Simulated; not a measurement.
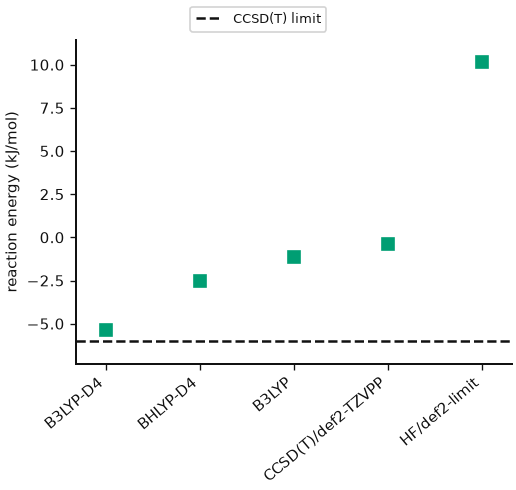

Electronic reaction energy of GeH₃O₂F ([OH][GeH]([OH])[F]) + H₂S (S) → GeH₃SOF ([OH][GeH]([F])[SH]) + H₂O (O) (SMILES in brackets) at several levels (functionals in def2-TZVPP unless a basis is named), isolated molecules at PBE0-D4 triple-zeta geometries, minima by their frequencies, no zero-point or thermal terms. The line is frozen-core CCSD(T) at the basis limit (MP2 extrapolated from triple and quadruple zeta, plus CCSD(T) less MP2 in a smaller set). No dispersion term is added to B3LYP. The distance of CCSD(T)/def2-TZVPP to the limit includes basis error. The limit lies 5.7 kJ/mol from CCSD(T)/def2-TZVPP, so the line itself is uncertain by a part of that.

Q: Which level comes closest to the line (CCSD(T) limit), and which misses most?

A: Closest B3LYP-D4 (−5.3 kJ/mol), against −6.0 kJ/mol; farthest HF/def2-limit (10.2 kJ/mol).

Q: Give the values.

A:
```
             level  kJ/mol  less CCSD(T) limit
          B3LYP-D4    −5.3                 0.7
          BHLYP-D4    −2.5                 3.5
             B3LYP    −1.1                 4.9
CCSD(T)/def2-TZVPP    −0.4                 5.7
     HF/def2-limit    10.2                16.2
     CCSD(T) limit    −6.0                 0.0
```

Note: no scalar relativity up to krypton; outer-core shells are correlated without core-valence functions, which makes the correlated values less sure.
